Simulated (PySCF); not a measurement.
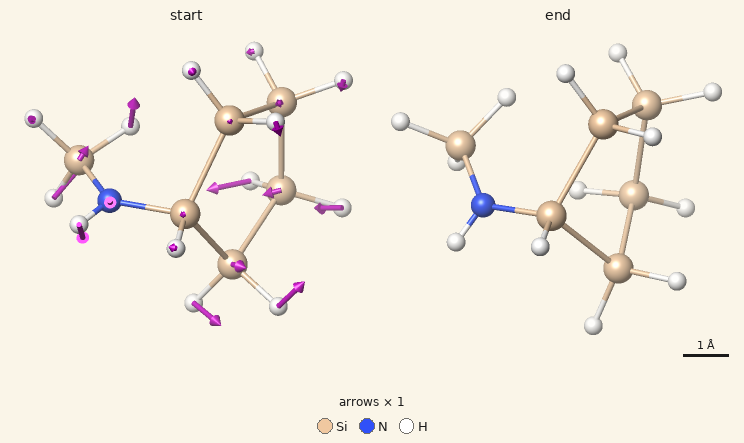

The structure of Si6NH13 before (left) and after (right) a relaxation, at one scale. The purple arrows give the displacements, at their true length.

Style: ball-and-stick. Shown at a tilt.

The start comes from GFN2-xTB. Its atoms were then displaced at random by about 0.01 Å.

All numbers below come from PySCF 2.14.0, density-fitted response routines, PBE0-D3(BJ)/def2-SVP geometry optimisation, gas phase. 

**What changed between the two?**

An H atom moves most after the best rigid fit: 1.17 Å. By element the largest moves are H 1.17 Å, Si 0.49 Å, N 0.38 Å. Near-neighbour distances that change, for instance: H–Si 1.434 → 1.497 Å, Si–Si 2.316 → 2.355 Å, H–Si 1.466 → 1.497 Å, H–N 0.997 → 1.018 Å. Bond angles that change, for instance: N–Si–H 100.1° → 109.6°, Si–Si–Si 108.7° → 100.6°, H–Si–H 102.1° → 108.6°. Among other motions, torsion angles change about N–Si by about 35°, Si–Si by about 30°, Si–Si by about 25°. Over 23 geometry steps the energy falls by 0.451 eV. Cost: 14 min on 1 thread of Arm Neoverse N1, on a shared host.
